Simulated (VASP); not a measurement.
# From one sheet to two: 1T-ZrSe2 monolayer, part 5 of 5

What are the lattice, gap and band positions of 1T-ZrSe2 monolayer, and what does a second sheet change?

VASP 6.6.1, plane waves and PAW; the level of theory is named at each step.

So far. Step 12 (A rigid stacking): Energy at zero smearing: -41.09454 eV. Step 13 (Relaxing the bilayer): The run ended after 17 ionic steps, 0.014 eV below its first step, once the forces on the free atoms met EDIFFG = -0.015.

### Step 14. Levels and bands of the bilayer

Level of this step: PBE with D3(BJ); plane waves and PAW (Zr_sv, Se) (VASP).

The same static run as for one sheet shows what the neighbour does to the levels.

INCAR

```
SYSTEM = ZrSe2
PREC = Normal
ENCUT = 350
EDIFF = 1E-06
NELM = 120
ISMEAR = 0
SIGMA = 0.03
LREAL = .FALSE.
ALGO = Fast
GGA = PE
IVDW = 12
NBANDS = 30
LASPH = .TRUE.
LORBIT = 11
LWAVE = .FALSE.
LCHARG = .FALSE.
KPAR = 4
IDIPOL = 3
LDIPOL = .TRUE.
DIPOL = 0.5 0.5 0.5
LVHAR = .TRUE.
LVACPOTAV = .TRUE.
NEDOS = 1500
```

POSCAR

```
ZrSe2
1.0
    3.7511859214      0.0000000000      0.0000000000
   -1.8755929607      3.2486223022      0.0000000000
    0.0000000000      0.0000000000     26.4882414904
Zr Se
2 4
Direct
    0.0000000000      0.0000000000      0.3857089665
    0.0000000000      0.0000000000      0.6142910335
    0.3333333300      0.6666666700      0.3253470768
    0.6666666700      0.3333333300      0.4459071837
    0.3333333300      0.6666666700      0.5540928163
    0.6666666700      0.3333333300      0.6746529232
```

KPOINTS

```
Automatic mesh
0
Gamma
9 9 1
0 0 0
```

KPOINTS_OPT

```
Line mode
14
Line-mode
Reciprocal
  0.00000000   0.00000000   0.00000000 GAMMA
  0.50000000   0.00000000   0.00000000 M

  0.50000000   0.00000000   0.00000000 M
  0.33333333   0.33333333   0.00000000 K

  0.33333333   0.33333333   0.00000000 K
  0.00000000   0.00000000   0.00000000 GAMMA
```

Potentials, in the order of the species: Zr_sv and Se (PBE family, release 64).

Command:

```sh
$ mpirun -np 4 vasp_std
```

Log:

```text
[... set-up lines as in an earlier step ...]
 entering main loop
       N       E                     dE             d eps       ncg     rms          rms(c)
DAV:   1     0.340642517587E+03    0.34064E+03   -0.18097E+04   872   0.975E+02
DAV:   2    -0.576513371608E+01   -0.34641E+03   -0.33917E+03  1004   0.273E+02
DAV:   3    -0.399245892358E+02   -0.34159E+02   -0.33743E+02  1066   0.743E+01
DAV:   4    -0.422140902220E+02   -0.22895E+01   -0.22826E+01  1200   0.171E+01
DAV:   5    -0.422832940117E+02   -0.69204E-01   -0.69195E-01   988   0.218E+00    0.186E+01
RMM:   6    -0.390747071577E+02    0.32086E+01   -0.10391E+01   881   0.123E+01    0.788E+00
RMM:   7    -0.391783874129E+02   -0.10368E+00   -0.42049E+00  1057   0.680E+00    0.259E+00
RMM:   8    -0.391717557641E+02    0.66316E-02   -0.11481E+00   947   0.465E+00    0.170E+00
RMM:   9    -0.391113242144E+02    0.60432E-01   -0.48609E-01  1043   0.307E+00    0.779E-01
RMM:  10    -0.391138763180E+02   -0.25521E-02   -0.11265E-01  1179   0.134E+00    0.403E-01
RMM:  11    -0.391153524857E+02   -0.14762E-02   -0.39144E-02  1228   0.688E-01    0.321E-01
RMM:  12    -0.391163796148E+02   -0.10271E-02   -0.23375E-02  1136   0.698E-01    0.273E-01
RMM:  13    -0.391160498816E+02    0.32973E-03   -0.91115E-03  1117   0.413E-01    0.669E-02
RMM:  14    -0.391165376691E+02   -0.48779E-03   -0.48721E-03  1258   0.208E-01    0.737E-02
RMM:  15    -0.391167315264E+02   -0.19386E-03   -0.15781E-03  1265   0.129E-01    0.841E-02
RMM:  16    -0.391174365474E+02   -0.70502E-03   -0.34810E-03  1216   0.274E-01    0.195E-01
RMM:  17    -0.391172055328E+02    0.23101E-03   -0.44833E-04  1079   0.116E-01    0.144E-01
RMM:  18    -0.391170890020E+02    0.11653E-03   -0.11807E-03  1168   0.122E-01    0.620E-02
RMM:  19    -0.391171150457E+02   -0.26044E-04   -0.24354E-04  1256   0.558E-02    0.508E-02
RMM:  20    -0.391171400233E+02   -0.24978E-04   -0.13575E-04  1265   0.420E-02    0.487E-02
RMM:  21    -0.391171608386E+02   -0.20815E-04   -0.45537E-05  1166   0.296E-02    0.449E-02
RMM:  22    -0.391172040911E+02   -0.43253E-04   -0.28643E-05  1152   0.233E-02    0.298E-02
RMM:  23    -0.391172117149E+02   -0.76238E-05   -0.12192E-05   969   0.132E-02    0.297E-02
RMM:  24    -0.391172195795E+02   -0.78646E-05   -0.76291E-06   902   0.997E-03    0.325E-02
RMM:  25    -0.391172339145E+02   -0.14335E-04   -0.23053E-05  1151   0.184E-02    0.408E-02
RMM:  26    -0.391172446427E+02   -0.10728E-04   -0.56107E-06   801   0.111E-02    0.469E-02
RMM:  27    -0.391172491641E+02   -0.45214E-05   -0.19844E-06   564   0.631E-03    0.491E-02
RMM:  28    -0.391172484733E+02    0.69081E-06   -0.57806E-07   513   0.439E-03
 [... a notice as in an earlier step ...]

   1 F= -.41125684E+02 E0= -.41125684E+02  d E =-.538332E-12
 Start KPOINTS_OPT (optional k-point list driver)
k-point batch [1-12\42]
       N       E                     dE             ncg
DAV:   1    -0.417983967409E+04   -0.95559E+04      904
DAV:   2    -0.818483609972E+04   -0.40050E+04      968
DAV:   3    -0.860226784727E+04   -0.41743E+03     1080
DAV:   4    -0.863405065279E+04   -0.31783E+02     1162
DAV:   5    -0.863475989479E+04   -0.70924E+00     1004
DAV:   6    -0.863477378025E+04   -0.13885E-01     1048
DAV:   7    -0.863477421891E+04   -0.43865E-03     1116
DAV:   8    -0.863477423996E+04   -0.21051E-04      880
DAV:   9    -0.863477424128E+04   -0.13183E-05      620
DAV:  10    -0.863477424141E+04   -0.13120E-06      540
[...]
k-point batch [37-42\42]
       N       E                     dE             ncg
DAV:   1     0.383830165753E+04   -0.26903E+04      424
DAV:   2     0.164954603809E+04   -0.21888E+04      466
DAV:   3     0.141785489861E+04   -0.23169E+03      536
DAV:   4     0.139579574336E+04   -0.22059E+02      580
DAV:   5     0.139496526510E+04   -0.83048E+00      502
DAV:   6     0.139494926671E+04   -0.15998E-01      530
DAV:   7     0.139494858441E+04   -0.68230E-03      552
DAV:   8     0.139494854610E+04   -0.38311E-04      458
DAV:   9     0.139494854355E+04   -0.25443E-05      318
DAV:  10     0.139494854336E+04   -0.19171E-06      290
```

Wall time 78 s (4 MPI ranks of Intel Xeon Platinum 8259CL at 2.50GHz (Skylake/Cascade Lake), shared host); peak memory 1.1 GiB; 4.6 min of CPU time.

Parts of OUTCAR (step 14):

```text
   NELECT =      48.0000    total number of electrons

 E-fermi :  -0.6804

 k-point     1 :       0.0000    0.0000    0.0000
  band No.  band energies     occupation
    ...
     20      -1.4233      2.00000
     21      -0.9442      2.00000
     22      -0.9442      2.00000
     23      -0.8161      2.00000
     24      -0.8161      2.00000
     25       0.2437      0.00000
     26       0.2437      0.00000
     27       0.2629      0.00000
     28       0.2629      0.00000
     29       0.6858      0.00000
    ...

 Edisp (eV)   -2.00844

  Total      -0.32999    -0.32999    -0.38680    -0.00000    -0.00000    -0.00000
  in kB      -1.63790    -1.63790    -1.91987    -0.00000    -0.00000    -0.00000
  external pressure =       -1.73 kB  Pullay stress =        0.00 kB

 POSITION                                       TOTAL-FORCE (eV/Angst)
 -----------------------------------------------------------------------------------
      0.00000      0.00000     10.21675         0.000000      0.000000     -0.005129
      0.00000      0.00000     16.27149        -0.000000      0.000000      0.005129
     -0.00000      2.16575      8.61787         0.000000     -0.000000      0.010747
      1.87559      1.08287     11.81130        -0.000000     -0.000000     -0.005167
     -0.00000      2.16575     14.67694        -0.000000      0.000000      0.005167
      1.87559      1.08287     17.87037         0.000000      0.000000     -0.010747
 -----------------------------------------------------------------------------------
    total drift:                               -0.000000      0.000000     -0.000000

  FREE ENERGIE OF THE ION-ELECTRON SYSTEM (eV)
  ---------------------------------------------------
  free  energy   TOTEN  =       -41.1256842590 eV

  energy  without entropy=      -41.1256842590  energy(sigma->0) =      -41.12568426

 vacuum level on the upper side and lower side of the slab         4.683         4.683

[... 8 parts as in an earlier step ...]

[... 10 further parts left out ...]
```

Numbers from this step:

* electronic cycles: 28
* Fermi energy: -0.6804 eV
* least gap on mesh and path: 0.2797 eV
* least direct gap on mesh and path: 1.059 eV
* vacuum levels: 4.683, 4.683 eV
* ionisation potentials of the upper and lower face: 5.499, 5.499 eV
* electron affinities of the upper and lower face: 5.219, 5.219 eV

The electronic bands at the labelled points (eV, zero at the valence-band top; v1 is the highest filled band, c1 the lowest empty one):

| point | v4 | v3 | v2 | v1 | c1 | c2 | c3 | c4 |
| --- | --- | --- | --- | --- | --- | --- | --- | --- |
| Γ | -0.13 | -0.13 | 0.00 | 0.00 | 1.06 | 1.06 | 1.08 | 1.08 |
| M | -1.96 | -1.27 | -1.23 | -1.00 | 0.28 | 0.40 | 2.63 | 2.63 |
| K | -2.32 | -2.14 | -2.14 | -1.92 | 1.86 | 1.89 | 2.23 | 2.23 |
| Γ | -0.13 | -0.13 | 0.00 | 0.00 | 1.06 | 1.06 | 1.08 | 1.08 |

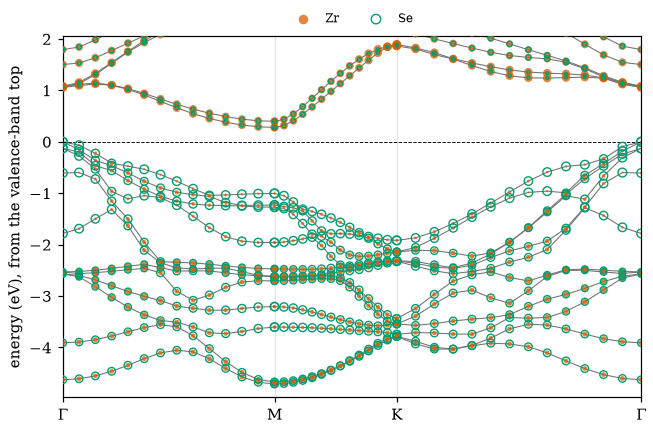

Electronic bands along the path; dots are coloured as in the legend, and their area grows with the weight.

The planar average of the electrostatic potential oscillates, so the rows of the table below give means over windows of 1.94 Å about each position, cut where the curve ends. Its maxima inside the range that stand out by 2 % of the span (Å: eV): 9.4: -5.80, 11.1: -5.96, 13.2: 4.20, 15.3: -5.96, 17.1: -5.80. Its minima: 8.8: -7.37, 10.2: -13.6, 11.6: -7.50, 14.9: -7.50, 16.3: -13.6, 17.7: -7.37.

Zero at the Fermi level. Planar average of the electrostatic potential against height; means over each step:

| height (Å) | planar average of the electrostatic potential (eV) |
| --- | --- |
| 0.97 | 5.36 |
| 2.91 | 5.36 |
| 4.85 | 5.36 |
| 6.79 | 4.82 |
| 8.73 | -5.42 |
| 10.67 | -9.63 |
| 12.61 | -0.522 |
| 14.55 | -4.22 |
| 16.49 | -9.63 |
| 18.43 | -1.71 |
| 20.37 | 5.29 |
| 22.31 | 5.36 |
| 24.25 | 5.36 |
| 26.19 | 5.36 |

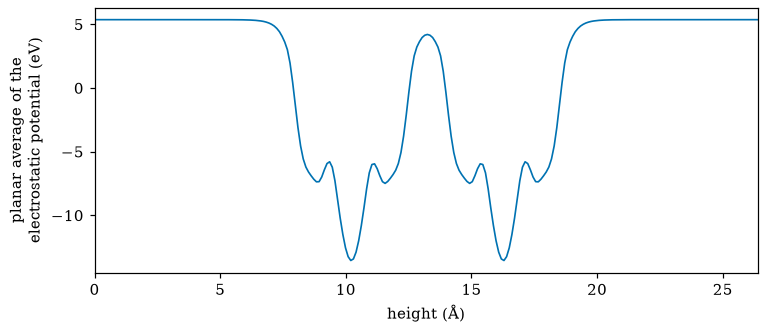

Planar average of the electrostatic potential against height.

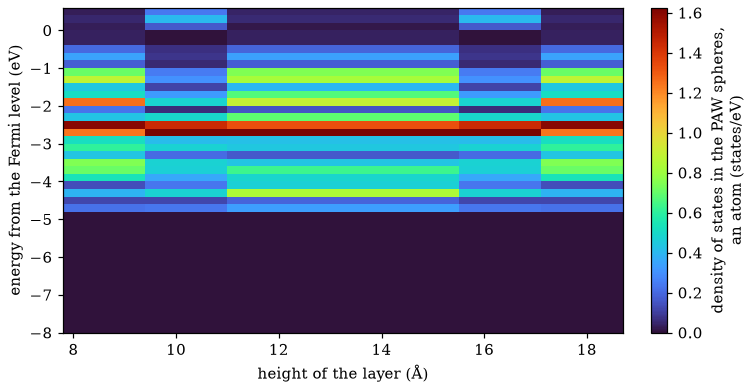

Density of states in the PAW spheres, an atom over height of the layer and energy from the Fermi level.

The map of layer states is cut here 0.5 eV above the Fermi level, so it leaves out the states above that.

The vacuum level lies 5.50 eV above the highest filled level at the upper face; both faces agree, as the slab has next to no dipole.

The program found no field-free point at its default tolerance, but its printed level agrees with the flat part of the planar average.

### Step 15. Putting the energies together

This step: monolayer and bilayer, PBE + D3(BJ); plane waves and PAW (VASP 6.6.1).

Derived from the runs above.

Numbers from this step:

```
polarisability per area of the slab or monolayer : 0.4193 Å
gap with spin orbit                              : 0.2041 eV
binding energy                                   : -26.90 meV/Å²
interlayer gap                                   : 2.866 Å
bilayer gap                                      : 0.2797 eV
bilayer level below vacuum                       : 5.499 eV
lattice a                                        : 3.751 Å
lattice b                                        : 3.751 Å
thickness                                        : 3.194 Å
monolayer gap                                    : 0.3601 eV
ionisation potential at the upper face           : 5.507 eV
```

VASP counts both for electrons: a positive EFIELD is a field along -c, and a positive dipole, in electrons times A, points along -c. Field, by row:

| EFIELD (eV/Å) | dipole along z of the monolayer (e Å) | energy change of the monolayer (eV) |
| --- | --- | --- |
| -0.1 | -0.03549 | -0.001776 |
| 0 | 0 | 0 |
| 0.1 | 0.03548 | -0.001776 |

Rigid sheets, 3.1 Å apart. Stackings, by row:

| stacking | energy above the lowest (meV/Å²) |
| --- | --- |
| same orientation, shift 0.00 0.00 | 0 |
| turned by 180 degrees, shift 0.33 0.67 | 1.403 |
| same orientation, shift 0.67 0.33 | 2.679 |
| turned by 180 degrees, shift 0.00 0.00 | 11.41 |
| same orientation, shift 0.33 0.67 | 11.51 |

The polarisability is the slope of the dipole against the field, as a volume for each unit of area.

### Step 16. What came out

```yaml
lattice_a: 3.75 Å
monolayer_gap: 0.360 eV
gap_with_spin_orbit: 0.204 eV
binding_energy: -26.9 meV/Å²
interlayer_gap: 2.87 Å
bilayer_gap: 0.280 eV
polarisability_per_area_of_the_slab_or_monolayer: 0.419 Å
```

In words: The monolayer relaxes to a = 3.751 Å and has a gap of 0.36 eV (0.20 eV with spin-orbit coupling). The ionisation potential is 5.51 eV at both faces. Of 5 rigid stackings the lowest has the upper sheet in the same orientation and shifted by (0.00, 0.00) in cell vectors, and the highest lies 11.5 meV/Å² above it. Relaxed, the sheets lie 2.87 Å apart and bind by 26.9 meV/Å². The second sheet narrows the gap, to 0.28 eV. All runs are without spin polarisation. The bilayer keeps the monolayer's lattice, and only high-symmetry stackings were tried. Semilocal gaps are too small. Levels against the vacuum, binding and the bilayer's gap are without spin-orbit coupling.

[Lines on the potential files, build, host, timing and source positions are cut from VASP's logs without a mark.]

[Logs are printed without paths, hosts, clocks, repeated set-up lines and the standing remarks that a program may print on its own settings, such as how far it seeks lower states.]

[Hosts, paths, dates, database ids (printed as entryN), source tags and the programs' standing remarks are cut or masked in the printed files.]

[Runs that stopped without an error message from VASP are left out.]

[In band tables of VASP the shares of atoms and orbitals are scaled to a sum of 1 inside the atoms' spheres.]
